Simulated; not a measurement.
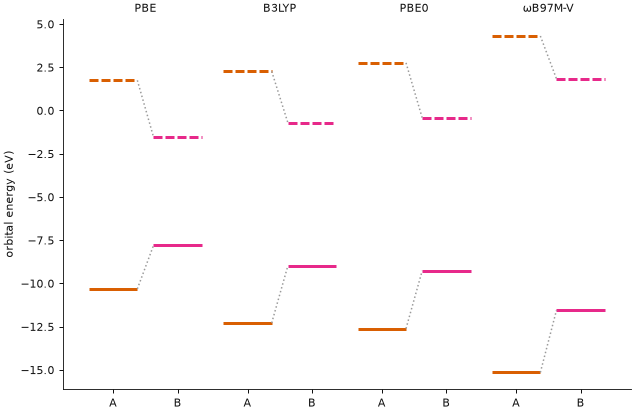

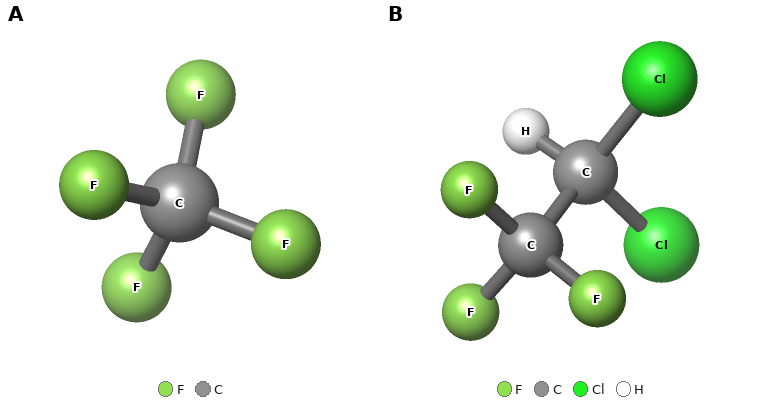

One change: A, CF₄ (SMILES FC(F)(F)F), becomes B, C₂HCl₂F₃ (SMILES FC(F)(F)C(Cl)Cl). F on C is replaced by CHCl₂ (bound through C). HOMO (solid) and LUMO (dashed) computed in def2-TZVPP at PBE0-D4/def2-TZVP geometries, both minima by their frequencies, gas phase. Empty levels above zero depend strongly on the basis.

What does the change do to HOMO and LUMO?

Answer. PBE: the HOMO rises by 2.51 eV, the LUMO falls by 3.27 eV, and the separation goes from 12.06 to 6.29 eV. B3LYP: the HOMO rises by 3.30 eV, the LUMO falls by 2.96 eV, and the separation goes from 14.56 to 8.30 eV. PBE0: the HOMO rises by 3.33 eV, the LUMO falls by 3.17 eV, and the separation goes from 15.37 to 8.87 eV. ωB97M-V: the HOMO rises by 3.60 eV, the LUMO falls by 2.48 eV, and the separation goes from 19.46 to 13.39 eV.

Do the functionals agree on the effect?

Answer. They agree on the direction for both levels; the HOMO shift lies between 2.51 and 3.60 eV and the LUMO shift between −3.27 and −2.48 eV, while the separations themselves differ by up to 7.4 eV between functionals.
